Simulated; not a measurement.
# RuAl/AlN/Au: predicting the conductance of a thicker barrier

How it was computed: unnamed code, plane waves with PAW datasets, PBE. Interfaces are relaxed in a short slab (with D3(BJ) where the barrier is layered), set between ideal electrode layers that go on as semi-infinite leads, and the zero-bias conductance G at 300 K comes from T(E) on a typed mesh. The error is the largest of the program's estimates from energy step, mesh, the leads' potential steps and neutrality; its separate bound for narrow resonances between the energies solved isn't counted and can be far larger. The lower electrode is RuAl (B2 001), the upper Au (fcc 001) and the barrier AlN (rock salt 001), on a net of side 2.939 Å; d is the distance between the electrodes' last planes.

What is known so far:

```tsv
planes in the barrier	d (Å)	G (S/m²)	error (%)	lead step (meV)
2	7.03	1.26e13	18	4
3	9.05	4.60e12	27	4
4	11.06	1.16e12	43	4
5	13.07	1.77e11	49	4
```

**Question.** A further run has 6 planes, d = 15.08 Å. Fit G ∝ exp(−βd) to the rows shown and predict its conductance.

**Worked fit.** Take y = ln G: 30.16, 29.16, 27.78 and 25.90. The means are d = 10.05 Å and y = 28.25; Σ(Δd Δy) = −14.26 and Σ(Δd)² = 20.26, so the slope is −0.704 Å⁻¹ (β = 0.704 Å⁻¹). At d = 15.08 Å, y = 28.25 − 0.704 × 5.03 = 24.71, or G = 5.40e10 S/m².

What the calculation gave: The run gave 4.14e10 S/m², with an error estimate of 63 % and a lead step of 6 meV. The prediction is 1.3 times that, too high by 30 %. That lies within the runs' own error estimates, carried through the fit.

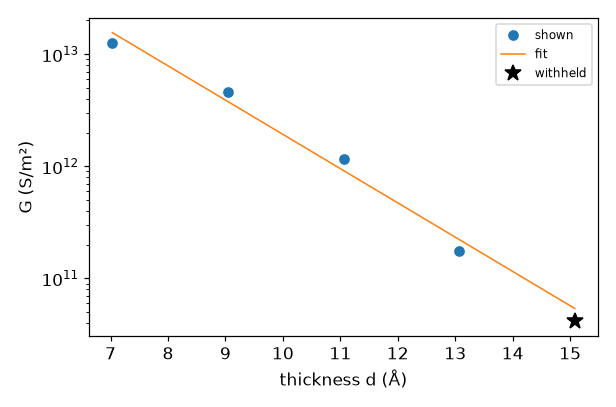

Fit and withheld run.

**Limits.** The interfaces are ideal, one cell wide, strained to a common net and relaxed from one registry with their symmetry kept. PBE's gaps are too small, so true decay constants are likely larger where the Fermi level lies deep in a gap. No spin-orbit coupling, phonons, disorder or image charges enter. The rows shown are chosen by tests on error estimates (under 100 to 120 %), lead steps (under 150 meV, though the program warns over 25), intact interfaces and, for fits, a steady trend in the rows shown; the data set holds 414 series of this kind, and not all pass.

Wall times in the study that this comes from, which may hold more runs than are used here (PBE, cutoff 420 eV), all on 4 threads of Arm Neoverse V1, shared host:

| run | formula | atoms | k-mesh | wall time |
| --- | --- | --- | --- | --- |
| cell relaxation | AlRu | 2 | 12×12×10 | 3.3 s |
| cell relaxation | Au | 2 | 12×12×8 | 3.9 s |
| relaxation of atoms | Al3RuAu2N2 | 16 | 8×8×1 | 51 s |
| SCF and transmission | Al9Ru8Au8N2 | 27 | 10×10×1 | 4.5 min |
| SCF and transmission | Al10Ru8Au8N3 | 29 | 10×10×1 | 4.8 min |
| SCF and transmission | Al11Ru8Au8N4 | 31 | 10×10×1 | 5.2 min |
| SCF and transmission | Al12Ru8Au8N5 | 33 | 10×10×1 | 5.6 min |
| SCF and transmission | Al13Ru8Au8N6 | 35 | 10×10×1 | 5.8 min |

[Logs are printed without paths, hosts, clocks, repeated set-up lines and the standing remarks that a program may print on its own settings, such as how far it seeks lower states.]
